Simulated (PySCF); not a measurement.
# C3H9In, SMILES `C[In](C)C`: electronic structure

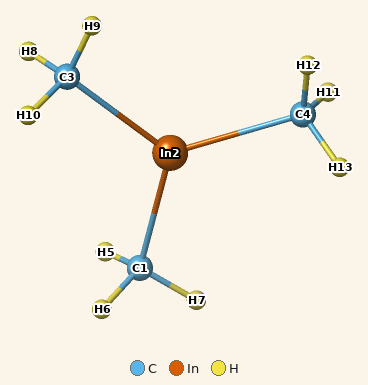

The molecule, with its atoms numbered as below. No frequency check shows the geometry to be a minimum.

Coordinates in Å:

```
C1       0.4742    2.1893   -0.0022
In2     -0.0019   -0.0025    0.0015
C3       1.6721   -1.4961   -0.0022
C4      -2.1393   -0.6837   -0.0017
H5       0.9875    2.4574   -0.9254
H6       1.1272    2.4310    0.8362
H7      -0.4384    2.7783    0.0777
H8       2.2480   -1.4056   -0.9229
H9       1.2805   -2.5096    0.0716
H10      2.3382   -1.3099    0.8398
H11     -2.5899   -0.4800   -0.9728
H12     -2.1997   -1.7526    0.1977
H13     -2.7030   -0.1455    0.7597
```

Part 1: Bonding charge

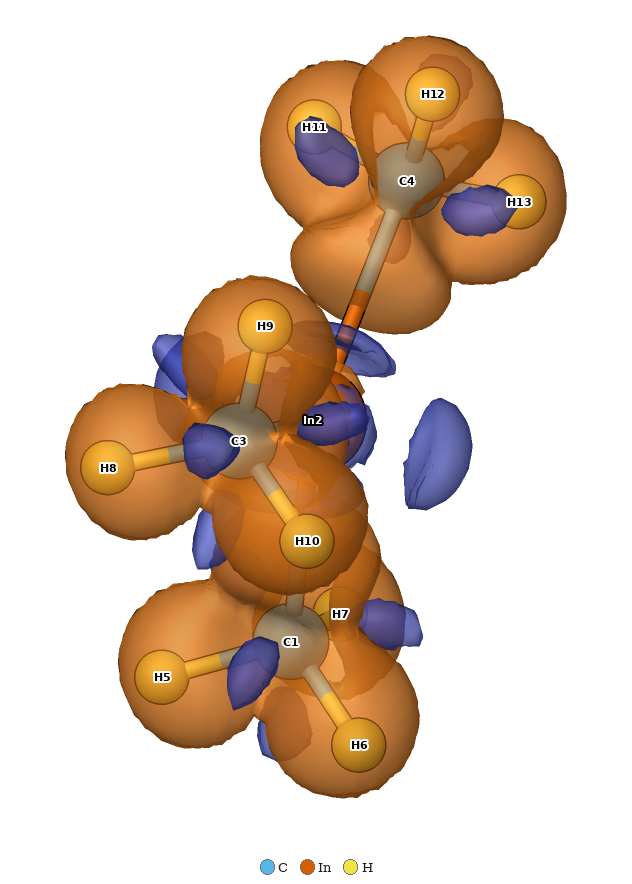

Deformation density (molecule less spherical, spin-averaged free atoms at the same positions), surfaces at ±0.05 e/Å³; orange: gain, blue: loss.

Method: TPSSh/def2-SVP; geometry: GFN2-xTB; program: PySCF. Core potentials replace the inner electrons of In; spin–orbit coupling isn't included.

Question: How much density has each bond gained at its critical point, relative to the free atoms?

Answer: The five largest and four smallest: C3–H9: +0.63 e/Å³ at the bond critical point (bond length 1.09 Å, Mayer order 1.0). C4–H12: +0.63 e/Å³ at the bond critical point (bond length 1.09 Å, Mayer order 1.0). C1–H7: +0.63 e/Å³ at the bond critical point (bond length 1.09 Å, Mayer order 1.0). C4–H13: +0.62 e/Å³ at the bond critical point (bond length 1.09 Å, Mayer order 1.0). C3–H10: +0.62 e/Å³ at the bond critical point (bond length 1.09 Å, Mayer order 1.0). C4–H11: +0.62 e/Å³ at the bond critical point (bond length 1.09 Å, Mayer order 1.0). C1–In2: +0.10 e/Å³ at the bond critical point (bond length 2.24 Å, Mayer order 0.9). In2–C4: +0.10 e/Å³ at the bond critical point (bond length 2.24 Å, Mayer order 0.9). In2–C3: +0.10 e/Å³ at the bond critical point (bond length 2.24 Å, Mayer order 0.9). In all, 2.6 electrons gather in the regions of gain relative to the promolecule. A small or negative value marks a very polar bond, one between electron-rich atoms, whose free-atom densities already overlap strongly, a long bond to a heavier atom, or a closed-shell contact such as a hydrogen bond.

Question: Where do the Hirshfeld charges lie?

Answer: The highest Hirshfeld charge is on In2 (+0.54 e), the lowest on C1 (−0.24 e).

```csv
atom,charge (e)
C1,−0.24
In2,+0.54
C3,−0.24
C4,−0.24
H5,+0.02
H6,+0.02
H7,+0.02
H8,+0.02
H9,+0.02
H10,+0.02
H11,+0.02
H12,+0.02
H13,+0.02
```

Part 2: Bond critical points

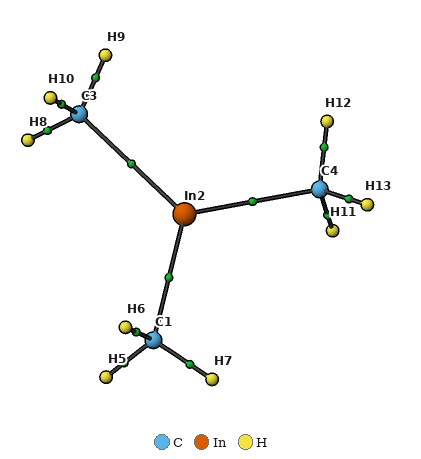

Molecular graph of the electron density (QTAIM): bond paths, bond critical points (green), ring points (magenta, if any); weak paths are dashed.

Question: How many critical points of each kind are there, and does the count close?

Answer: 13 nuclei, 12 bond, 0 ring and 0 cage critical points: 13 − 12 + 0 − 0 = 1, as the Poincaré–Hopf relation requires.

Question: Give the properties at the bond critical points.

Answer:
```json
{"bond": "C3–H9", "length (Å)": "1.089", "ρ (a.u.)": "0.272", "∇²ρ (a.u.)": "−0.96", "ε": "0.04", "H (a.u.)": "−0.289"}
{"bond": "C4–H12", "length (Å)": "1.089", "ρ (a.u.)": "0.272", "∇²ρ (a.u.)": "−0.96", "ε": "0.04", "H (a.u.)": "−0.289"}
{"bond": "C1–H7", "length (Å)": "1.089", "ρ (a.u.)": "0.272", "∇²ρ (a.u.)": "−0.96", "ε": "0.04", "H (a.u.)": "−0.289"}
{"bond": "C4–H13", "length (Å)": "1.090", "ρ (a.u.)": "0.270", "∇²ρ (a.u.)": "−0.95", "ε": "0.04", "H (a.u.)": "−0.287"}
{"bond": "C3–H10", "length (Å)": "1.090", "ρ (a.u.)": "0.270", "∇²ρ (a.u.)": "−0.95", "ε": "0.04", "H (a.u.)": "−0.287"}
{"bond": "C1–H6", "length (Å)": "1.090", "ρ (a.u.)": "0.270", "∇²ρ (a.u.)": "−0.95", "ε": "0.04", "H (a.u.)": "−0.286"}
{"bond": "C3–H8", "length (Å)": "1.090", "ρ (a.u.)": "0.270", "∇²ρ (a.u.)": "−0.95", "ε": "0.04", "H (a.u.)": "−0.286"}
{"bond": "C1–H5", "length (Å)": "1.090", "ρ (a.u.)": "0.270", "∇²ρ (a.u.)": "−0.94", "ε": "0.04", "H (a.u.)": "−0.286"}
{"bond": "C4–H11", "length (Å)": "1.090", "ρ (a.u.)": "0.270", "∇²ρ (a.u.)": "−0.94", "ε": "0.04", "H (a.u.)": "−0.286"}
{"bond": "C1–In2", "length (Å)": "2.243", "ρ (a.u.)": "0.083", "∇²ρ (a.u.)": "+0.16", "ε": "0.03", "H (a.u.)": "−0.024"}
{"bond": "In2–C4", "length (Å)": "2.243", "ρ (a.u.)": "0.083", "∇²ρ (a.u.)": "+0.15", "ε": "0.03", "H (a.u.)": "−0.025"}
{"bond": "In2–C3", "length (Å)": "2.243", "ρ (a.u.)": "0.083", "∇²ρ (a.u.)": "+0.16", "ε": "0.03", "H (a.u.)": "−0.024"}
```

Question: What kind of interaction is C4–H12?

Answer: Shared-shell (covalent): ρ = 0.272, ∇²ρ = −0.96, H = −0.289 a.u.

Part 3: Electrostatic potential

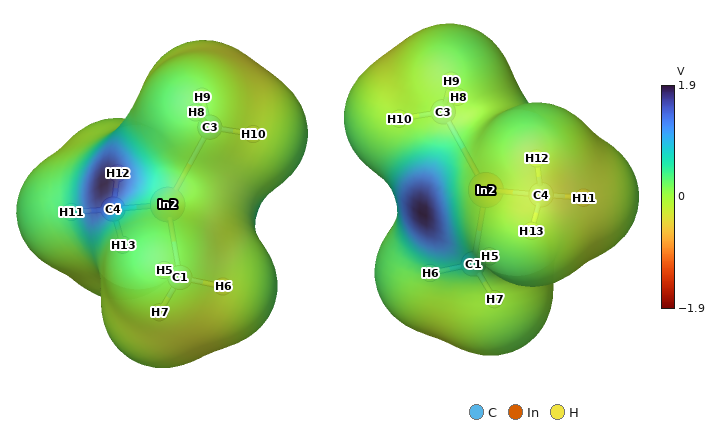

Electrostatic potential on the surface of electron density 0.001 a.u. (back view left, front view right).

Question: Where are the extremes of the potential on the surface?

Answer: Highest: 1.86 V, over In2, off the plane of its three bonds (2.0 Å). Further maxima include 0.28 V, 1.4 Å from H13; 0.21 V, 1.3 Å from H9, and at like points elsewhere. Lowest: −0.39 V, near H5 (1.80 Å), H7 (1.89 Å), H6 (1.95 Å) and C1 (1.95 Å). The surface is sampled at points, so like sites can differ by a few per cent and only the strongest of them is named.

Question: What volume does the surface enclose, and what is the dipole moment?

Answer: About 134 Å³; the dipole moment is 0.0 D.

Part 4: In an electric field

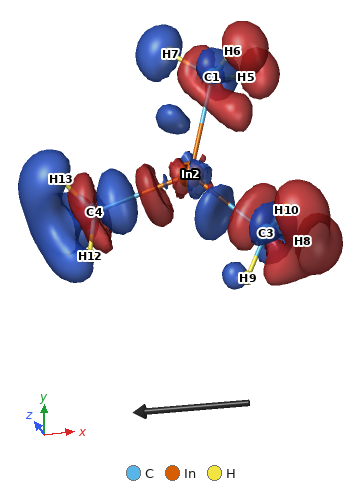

Change of the electron density in a uniform field of 0.51 V/Å along −x (arrow), surfaces at ±0.005 e/Å³ (red: gain, blue: loss).

Computed with PySCF, TPSSh/def2-SVPD, geometry: GFN2-xTB. Core potentials replace the inner electrons of In; spin–orbit coupling isn't included.

The field was applied in both directions; the picture shows the one opposite to the script's first.

Question: How large is the response?

Answer: The induced dipole is 2.37 D (along the field); α along this axis, from the fields in both directions, is 93 bohr³ (13.8 Å³).

The PySCF runs shown took 47 s and 3.6 min on 1 thread of Arm Neoverse N1 (shared host).
